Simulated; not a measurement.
System: SnICl (slab), 3 atoms in the cell, 2H monolayer (Janus) type.

```
Sn Cl I
1.0
     4.22596    0.00000    0.00000
    -2.11298    3.65979    0.00000
     0.00000    0.00000   30.45921
Sn Cl I
1 1 1
Direct
  0.33333 0.66667 0.30069
  0.66667 0.33333 0.35337
  0.66667 0.33333 0.23237
```

Computed with an electronic-structure code: DFT, PBE with spin-orbit coupling, plane waves, PAW, 12×12×1 k mesh, 420 eV cutoff.

What will the density of states look like?

There is a gap; over the k points computed it is 2.32 eV (indirect; the smallest direct gap is 2.51 eV). The upper group of valence states starts about 3.4 eV under the valence-band top, with a gap beneath it; it holds about 12 electrons a cell.

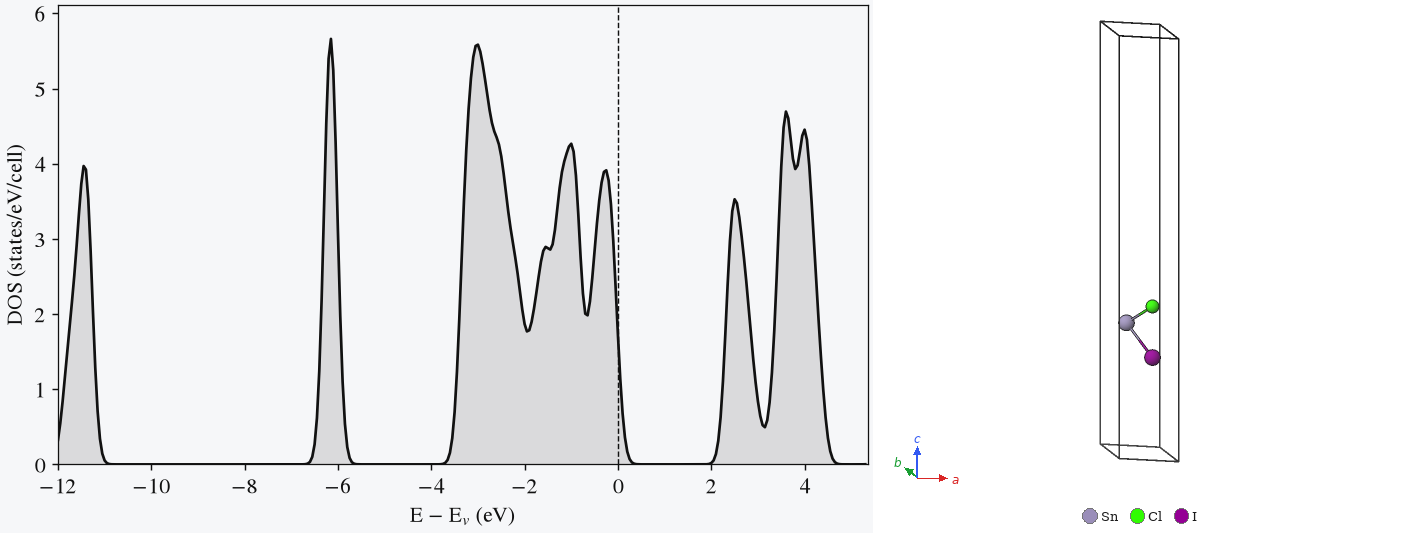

Density of states, beside the structure. Energies are counted from the top of the valence band. The curve is built from the levels of the k mesh with Gaussians 0.3 eV wide, which also blur the band edges.

The run behind this (3 atoms in its input) needed 43 s on 4 threads of Arm Neoverse V2, with a peak memory of 2.2 GiB. The host was shared with other jobs. The program was a development build.
